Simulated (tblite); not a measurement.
## C3H10GeO2: geometry relaxation (part 1 of 4)

C3H10GeO2, SMILES CC[O][GeH2][O]C, computed with GFN2-xTB geometry optimisation, gas phase (tblite 0.8.0).

It belongs to a series of runs on one base structure; here: H on C replaced by CH3.

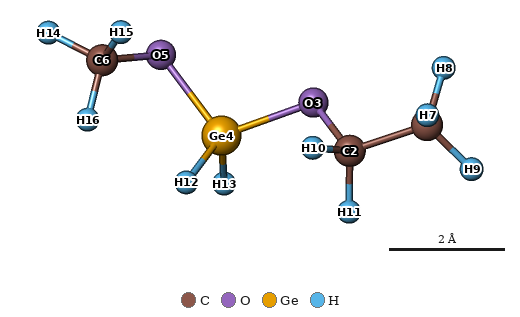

**Figure 1.** The starting structure (ball-and-stick view, seen at a tilt; atoms are numbered from 1 in the order of the input). Sticks mark near contacts.

## Input file
```
{"job": {"kind": "relax", "xc": "GFN2-xTB", "basis": "xTB"}, "charge": 0, "multiplicity": 1}
C     -2.917600     0.341700     0.442200
C     -1.606800    -0.242900     0.056300
O     -0.601400    -0.120200     1.031600
Ge     0.941600    -0.829800     0.523200
O      2.277300     0.139200     1.212800
C      2.976800     0.656600     0.119400
H     -3.190500     1.147800    -0.280300
H     -2.891000     0.865700     1.443900
H     -3.738800    -0.412300     0.404200
H     -1.231100     0.362800    -0.802300
H     -1.706200    -1.276300    -0.334400
H      1.065000    -0.775400    -1.006000
H      1.100500    -2.293000     1.031600
H      4.050300     0.846200     0.357300
H      2.499200     1.616800    -0.199000
H      2.965000    -0.017800    -0.744500
```

The first line tells a small driver script what to run in tblite; the rest is the geometry in Å.

Command:
```bash
OMP_NUM_THREADS=1 python <driver script> task.json out
```

## What the program printed
```
step      E/eV     max force
  0    -586.98812    2.284
  1    -587.16504    0.812
  2    -587.22025    0.552
  3    -587.26927    0.536
  4    -587.30956    0.543
  5    -587.34830    0.505
  6    -587.37265    0.378
  7    -587.39286    0.412
  8    -587.41536    0.471
  9    -587.43705    0.384
 10    -587.45364    0.332
 11    -587.46722    0.269
 12    -587.48104    0.483
 13    -587.49978    0.642
 14    -587.52635    0.599
 15    -587.55236    0.350
 16    -587.56987    0.288
 17    -587.58684    0.330
 18    -587.60136    0.368
 19    -587.61109    0.239
 20    -587.61857    0.227
 21    -587.62658    0.302
 22    -587.63599    0.345
 23    -587.64790    0.372
 24    -587.66032    0.329
 25    -587.66819    0.249
 26    -587.67464    0.230
 27    -587.67952    0.177
 28    -587.68443    0.131
 29    -587.68709    0.149
 30    -587.69056    0.149
 31    -587.69295    0.136
 32    -587.69570    0.141
 33    -587.69927    0.171
 34    -587.70494    0.205
 35    -587.71277    0.224
 36    -587.72192    0.215
 37    -587.73064    0.197
 38    -587.73799    0.238
 39    -587.74447    0.254
 40    -587.75118    0.225
 41    -587.75688    0.181
 42    -587.76088    0.211
 43    -587.76570    0.199
 44    -587.77153    0.208
 45    -587.77764    0.164
 46    -587.78158    0.111
 47    -587.78374    0.098
 48    -587.78560    0.114
 49    -587.78811    0.120
 50    -587.79072    0.126
 51    -587.79291    0.120
 52    -587.79451    0.098
 53    -587.79620    0.090
 54    -587.79866    0.097
 55    -587.80099    0.095
 56    -587.80224    0.100
 57    -587.80317    0.084
 58    -587.80411    0.059
 59    -587.80504    0.073
 60    -587.80572    0.081
 61    -587.80623    0.087
 62    -587.80671    0.065
 63    -587.80734    0.046
 64    -587.80772    0.043
 65    -587.80801    0.042
 66    -587.80830    0.041
 67    -587.80871    0.048
 68    -587.80936    0.075
 69    -587.81037    0.110
 70    -587.81204    0.145
 71    -587.81500    0.176
 72    -587.81965    0.220
 73    -587.82649    0.234
 74    -587.83875    0.289
 75    -587.77800    1.248
 76    -587.85254    0.305
 77    -587.85756    0.215
 78    -587.86520    0.273
 79    -587.86675    0.192
 80    -587.87066    0.172
 81    -587.87538    0.185
 82    -587.87934    0.145
 83    -587.88406    0.209
 84    -587.88648    0.176
 85    -587.88906    0.153
 86    -587.89375    0.142
 87    -587.89525    0.127
 88    -587.89750    0.082
 89    -587.89838    0.064
 90    -587.89915    0.067
 91    -587.89991    0.077
 92    -587.90071    0.079
 93    -587.90163    0.060
 94    -587.90289    0.065
 95    -587.90392    0.083
 96    -587.90568    0.073
 97    -587.90777    0.078
 98    -587.90994    0.090
 99    -587.91156    0.089
100    -587.91274    0.079
101    -587.91383    0.136
102    -587.91503    0.079
103    -587.91651    0.103
104    -587.91823    0.066
105    -587.91911    0.067
106    -587.92002    0.054
107    -587.92131    0.088
108    -587.92333    0.141
109    -587.92582    0.176
110    -587.92821    0.162
111    -587.93048    0.130
112    -587.93295    0.124
113    -587.93563    0.143
114    -587.93845    0.169
115    -587.94107    0.140
116    -587.94351    0.078
117    -587.94439    0.087
118    -587.94492    0.058
119    -587.94528    0.038
120    -587.94554    0.038
121    -587.94570    0.023
122    -587.94580    0.021
123    -587.94587    0.018
124    -587.94593    0.019
125    -587.94602    0.026
126    -587.94614    0.025
127    -587.94625    0.020
128    -587.94633    0.022
129    -587.94638    0.019
130    -587.94645    0.022
131    -587.94657    0.031
132    -587.94683    0.042
133    -587.94730    0.053
134    -587.94809    0.071
135    -587.94920    0.087
136    -587.95074    0.100
137    -587.95269    0.098
138    -587.95454    0.128
139    -587.95439    0.188
140    -587.95624    0.167
141    -587.95732    0.083
142    -587.95829    0.066
143    -587.95915    0.084
144    -587.96006    0.083
145    -587.96203    0.089
146    -587.96315    0.103
147    -587.96484    0.097
148    -587.96634    0.115
149    -587.96719    0.105
150    -587.96825    0.102
151    -587.96908    0.067
152    -587.96999    0.057
153    -587.97042    0.056
154    -587.97087    0.048
155    -587.97121    0.062
156    -587.97137    0.042
157    -587.97148    0.030
158    -587.97157    0.022
159    -587.97163    0.016
160    -587.97166    0.016
161    -587.97171    0.014
162    -587.97175    0.013
163    -587.97179    0.016
164    -587.97181    0.009
```

## Trajectory as extended XYZ (Å, eV, eV/Å), 51 of the 165 frames kept, from step=0 to step=164
```
16
Properties=species:S:1:pos:R:3:forces:R:3 step=0 energy=-586.98812
C    -2.9176    0.3417    0.4422   -1.8290   1.1870   0.6810
C    -1.6068   -0.2429    0.0563    0.8450   0.2650  -1.6490
O    -0.6014   -0.1202    1.0316    0.3500  -0.4540   0.3700
Ge    0.9416   -0.8298    0.5232   -0.0940  -0.7440   0.9870
O     2.2773    0.1392    1.2128   -0.4520  -0.6250  -0.3590
C     2.9768    0.6566    0.1194    0.9920   1.3460  -0.6490
H    -3.1905    1.1478   -0.2803    0.0700  -0.6080   0.4860
H    -2.8910    0.8657    1.4439    0.0500  -0.9180  -0.9520
H    -3.7388   -0.4123    0.4042    0.6400   0.6130   0.3490
H    -1.2311    0.3628   -0.8023   -0.2330  -0.4020  -0.0450
H    -1.7062   -1.2763   -0.3344   -0.0020   0.2260   0.4110
H     1.0650   -0.7754   -1.0060   -0.1870   0.0020   0.1520
H     1.1005   -2.2930    1.0316   -0.1730   0.4590  -0.1120
H     4.0503    0.8462    0.3573   -0.7510  -0.0620   0.2110
H     2.4992    1.6168   -0.1990    0.5110  -0.4530   0.1120
H     2.9650   -0.0178   -0.7445    0.2620   0.1670   0.0070
16
Properties=species:S:1:pos:R:3:forces:R:3 step=3 energy=-587.26927
C    -2.9494    0.3687    0.4466    0.4550  -0.1840  -0.2160
C    -1.6007   -0.2220    0.0172   -0.0040  -0.0100   0.0910
O    -0.5963   -0.1486    1.0359   -0.2380  -0.1120  -0.1240
Ge    0.9386   -0.8679    0.5687   -0.0830   0.0730  -0.2080
O     2.2661    0.1129    1.1734    0.0980  -0.0790  -0.2630
C     3.0019    0.6900    0.0951   -0.1130  -0.2130   0.0960
H    -3.2007    1.1347   -0.2664   -0.2930   0.2940  -0.1530
H    -2.8881    0.8255    1.4193    0.0920  -0.0320   0.3180
H    -3.7188   -0.3878    0.4283   -0.1570  -0.1170   0.1750
H    -1.2344    0.3545   -0.8297    0.0440   0.0140  -0.3140
H    -1.7084   -1.2642   -0.3130   -0.1100   0.1030   0.0680
H     1.0508   -0.7783   -0.9857   -0.1710  -0.1240   0.3760
H     1.0894   -2.2738    1.0308   -0.0700  -0.2590   0.2340
H     4.0312    0.8505    0.3806    0.1640   0.1300   0.3400
H     2.5241    1.6141   -0.1990    0.0930   0.3710  -0.1180
H     2.9871    0.0008   -0.7462    0.2940   0.1460  -0.3010
16
Properties=species:S:1:pos:R:3:forces:R:3 step=7 energy=-587.39286
C    -2.9352    0.3792    0.4301   -0.2190   0.0750   0.1610
C    -1.5991   -0.2067   -0.0160   -0.1800  -0.0810  -0.0580
O    -0.6254   -0.1801    1.0242    0.0380   0.2110  -0.0490
Ge    0.9183   -0.8961    0.5752   -0.0020  -0.1480   0.1470
O     2.2710    0.0765    1.1079    0.0060   0.0410   0.0620
C     3.0198    0.7033    0.0790    0.1290   0.1130  -0.0370
H    -3.2545    1.1603   -0.2620    0.0240  -0.0680   0.2160
H    -2.8605    0.7856    1.4360    0.1800   0.1400  -0.0930
H    -3.7141   -0.3811    0.4729    0.0890  -0.0160  -0.1090
H    -1.2299    0.3423   -0.8967   -0.0100  -0.1010   0.1550
H    -1.7353   -1.2499   -0.2985   -0.1280  -0.1510  -0.2800
H     1.0052   -0.8083   -0.9188   -0.0830  -0.1610  -0.3700
H     1.0659   -2.3033    1.0787   -0.0590   0.0310   0.1740
H     4.0290    0.8744    0.4579   -0.0680   0.0060   0.0150
H     2.5708    1.6604   -0.2129    0.0870  -0.1070   0.0820
H     3.0665    0.0524   -0.8012    0.1960   0.2170  -0.0160
16
Properties=species:S:1:pos:R:3:forces:R:3 step=10 energy=-587.45364
C    -2.9470    0.3876    0.4426    0.1580  -0.1360  -0.0400
C    -1.6223   -0.2184   -0.0371   -0.1010   0.0210   0.0730
O    -0.6429   -0.1617    1.0034    0.0850  -0.1460  -0.1810
Ge    0.9045   -0.9199    0.5781    0.0910  -0.0590   0.0490
O     2.2782    0.0650    1.0824   -0.0650  -0.0460  -0.2790
C     3.0448    0.7192    0.0731    0.0100  -0.0080   0.0830
H    -3.2861    1.1740   -0.2292    0.0570  -0.0340   0.1040
H    -2.8126    0.7942    1.4423    0.0120   0.0250  -0.0900
H    -3.7066   -0.3879    0.4809   -0.0720   0.0690   0.0760
H    -1.2306    0.3197   -0.9094   -0.1470   0.0190  -0.0050
H    -1.7748   -1.2643   -0.3393   -0.0090   0.1080   0.0080
H     0.9637   -0.8591   -0.9335   -0.0200  -0.2090  -0.1620
H     1.0429   -2.3274    1.1443   -0.0670   0.3240   0.0310
H     4.0263    0.8917    0.5080    0.1120   0.0160  -0.0300
H     2.6077    1.6799   -0.2089   -0.0600  -0.0090   0.1060
H     3.1472    0.1165   -0.8418    0.0170   0.0650   0.2580
16
Properties=species:S:1:pos:R:3:forces:R:3 step=13 energy=-587.49978
C    -2.9433    0.3814    0.4510   -0.0780   0.0680   0.0660
C    -1.6463   -0.2256   -0.0555    0.2260  -0.0380  -0.1050
O    -0.6431   -0.1743    0.9607    0.0460  -0.1250   0.0280
Ge    0.9024   -0.9469    0.5732   -0.0670   0.1840  -0.6110
O     2.2734    0.0417    1.0196    0.0310  -0.0690   0.1540
C     3.0731    0.7406    0.0798    0.0060   0.0630   0.0730
H    -3.3053    1.1806   -0.1861    0.0620   0.0350  -0.1340
H    -2.7683    0.7999    1.4349   -0.0260  -0.0320   0.1400
H    -3.7114   -0.3811    0.5064   -0.1010   0.0050   0.1550
H    -1.2579    0.3049   -0.9279   -0.1350   0.1520  -0.1490
H    -1.8119   -1.2610   -0.3701    0.0060  -0.0670   0.0540
H     0.9227   -0.9429   -0.9635    0.0390  -0.2550   0.1070
H     1.0119   -2.2978    1.2116    0.0330   0.0790   0.1300
H     4.0396    0.9102    0.5520    0.0430   0.0180   0.0400
H     2.6322    1.6993   -0.1875   -0.0820   0.1270   0.0840
H     3.2245    0.1801   -0.8425   -0.0040  -0.1450  -0.0340
16
Properties=species:S:1:pos:R:3:forces:R:3 step=16 energy=-587.56987
C    -2.9410    0.3768    0.4770   -0.0930   0.1720   0.0940
C    -1.6717   -0.2398   -0.1006   -0.1640   0.0600  -0.1090
O    -0.6335   -0.2217    0.8745   -0.1260   0.1330  -0.0680
Ge    0.8963   -0.9815    0.4795    0.0540  -0.1470   0.0380
O     2.2727   -0.0103    0.9143    0.1980   0.0400   0.2020
C     3.1243    0.7861    0.1055   -0.0590  -0.0290  -0.0840
H    -3.3240    1.1934   -0.1262    0.0500  -0.0160  -0.2190
H    -2.6926    0.8042    1.4412   -0.0560  -0.1040   0.2160
H    -3.7351   -0.3609    0.5836    0.1430   0.0590   0.1250
H    -1.3375    0.3063   -0.9872   -0.0370   0.1050  -0.0660
H    -1.8773   -1.2647   -0.4182    0.0480  -0.1340   0.0090
H     0.8565   -1.1519   -1.0204    0.1220  -0.2030  -0.1380
H     0.9602   -2.2034    1.3525    0.1770   0.1360  -0.0930
H     4.0694    0.9467    0.6373   -0.2630  -0.0170   0.1160
H     2.6621    1.7502   -0.1258    0.0630  -0.0430   0.0790
H     3.3636    0.2792   -0.8306   -0.0570  -0.0110  -0.1020
16
Properties=species:S:1:pos:R:3:forces:R:3 step=20 energy=-587.61857
C    -2.9442    0.3950    0.5008    0.0540  -0.0540  -0.0270
C    -1.7047   -0.2387   -0.1336    0.0440   0.0220   0.0410
O    -0.6363   -0.2266    0.8084    0.1210   0.0940  -0.1320
Ge    0.9049   -1.0026    0.4301   -0.0310   0.0660   0.0390
O     2.2935   -0.0371    0.8941   -0.0700  -0.0620  -0.1470
C     3.1356    0.7973    0.1148   -0.0400  -0.0580   0.0700
H    -3.3189    1.1958   -0.1314   -0.0500   0.0090   0.1160
H    -2.6715    0.7938    1.4760   -0.0040   0.0510  -0.1030
H    -3.7311   -0.3396    0.6450   -0.0050   0.0060  -0.0020
H    -1.3958    0.3263   -1.0223   -0.0960  -0.0600  -0.0030
H    -1.9000   -1.2758   -0.4377   -0.0780   0.1320  -0.0290
H     0.8579   -1.2988   -1.0720    0.1560  -0.0550   0.1550
H     0.9741   -2.1269    1.4026    0.1560  -0.0870  -0.0140
H     4.0475    0.9603    0.6930   -0.0270  -0.0350   0.0400
H     2.6741    1.7679   -0.0802   -0.0520  -0.0570  -0.0390
H     3.4073    0.3186   -0.8314   -0.0780   0.0890   0.0370
16
Properties=species:S:1:pos:R:3:forces:R:3 step=23 energy=-587.64790
C    -2.9383    0.4012    0.5136   -0.1420   0.0320   0.0840
C    -1.7278   -0.2312   -0.1576    0.1440   0.0200  -0.0920
O    -0.6173   -0.2069    0.7276    0.0580   0.1070   0.0940
Ge    0.9047   -1.0195    0.4161   -0.0350  -0.2110  -0.3040
O     2.2933   -0.0761    0.8401    0.0220   0.0230   0.0360
C     3.1413    0.8007    0.1299   -0.0120   0.1380  -0.0130
H    -3.3345    1.2017   -0.1039   -0.0490   0.0470   0.0970
H    -2.6470    0.7954    1.4811    0.1000   0.1460  -0.0030
H    -3.7249   -0.3228    0.6933   -0.0570  -0.1060  -0.0610
H    -1.4586    0.3244   -1.0565   -0.0410   0.0950  -0.1780
H    -1.9402   -1.2579   -0.4620   -0.0540  -0.1150   0.0110
H     0.8850   -1.4271   -1.0769    0.1080   0.0100   0.2960
H     1.0142   -2.0906    1.4437    0.0530  -0.0680   0.0050
H     4.0219    0.9652    0.7552    0.0240  -0.0960  -0.0600
H     2.6803    1.7723   -0.0545   -0.1660   0.0160   0.0330
H     3.4402    0.3802   -0.8332    0.0500  -0.0370   0.0540
16
Properties=species:S:1:pos:R:3:forces:R:3 step=26 energy=-587.67464
C    -2.9392    0.4081    0.5346    0.0450   0.0390   0.0230
C    -1.7433   -0.2189   -0.1914   -0.1310   0.0410  -0.0640
O    -0.5887   -0.1741    0.6395   -0.0810  -0.0320  -0.1160
Ge    0.9045   -1.0610    0.3759    0.0830  -0.0910   0.1940
O     2.2941   -0.1171    0.7803    0.0380   0.0610   0.0780
C     3.1432    0.8151    0.1468   -0.0520   0.0090  -0.0680
H    -3.3575    1.2137   -0.0610   -0.0550   0.0270   0.0370
H    -2.6095    0.8151    1.4850    0.0820   0.0480   0.0150
H    -3.7242   -0.3155    0.7401    0.0770  -0.0460  -0.0540
H    -1.5362    0.3335   -1.1130    0.0040   0.0550  -0.0250
H    -1.9881   -1.2460   -0.4849    0.1230  -0.0390   0.0980
H     0.9313   -1.5721   -1.0514    0.0130  -0.0500  -0.0410
H     1.0662   -2.0539    1.4848   -0.0960  -0.0030  -0.1000
H     3.9967    0.9589    0.8147   -0.0040  -0.0220  -0.1180
H     2.6629    1.7792   -0.0203   -0.1540   0.0510   0.1000
H     3.4800    0.4441   -0.8236    0.1090  -0.0480   0.0400
16
Properties=species:S:1:pos:R:3:forces:R:3 step=30 energy=-587.69056
C    -2.9350    0.4165    0.5434    0.0210   0.0250  -0.0300
C    -1.7566   -0.2087   -0.2109    0.0880  -0.0050  -0.0110
O    -0.5813   -0.1632    0.5924    0.0640   0.0160  -0.0160
Ge    0.9125   -1.0770    0.3789   -0.0400   0.0570  -0.0900
O     2.2962   -0.1234    0.7806    0.0140  -0.0180   0.0320
C     3.1308    0.8218    0.1470    0.0080  -0.0100   0.0320
H    -3.3751    1.2226   -0.0376   -0.0130   0.0010   0.0100
H    -2.5846    0.8314    1.4852    0.0250  -0.0610  -0.0190
H    -3.7088   -0.3205    0.7460    0.0730   0.0270   0.0590
H    -1.5661    0.3454   -1.1366   -0.0310  -0.0260  -0.0070
H    -1.9845   -1.2459   -0.4775   -0.0030   0.0210  -0.0230
H     0.9600   -1.6257   -1.0423    0.0070  -0.0060   0.0350
H     1.0717   -2.0561    1.4865   -0.1130  -0.0800   0.0560
H     3.9886    0.9553    0.8102   -0.0120   0.0980  -0.0170
H     2.6263    1.7818    0.0062    0.0160  -0.0780  -0.0070
H     3.4983    0.4545   -0.8154   -0.1050   0.0390  -0.0040
```

Cost: the GFN2-xTB geometry optimisation behind this (16 atoms in its input) took 2.6 s (wall time) on one thread of Intel Xeon at 2.5 GHz, with a peak memory of 0.18 GiB. The host was shared with other jobs.
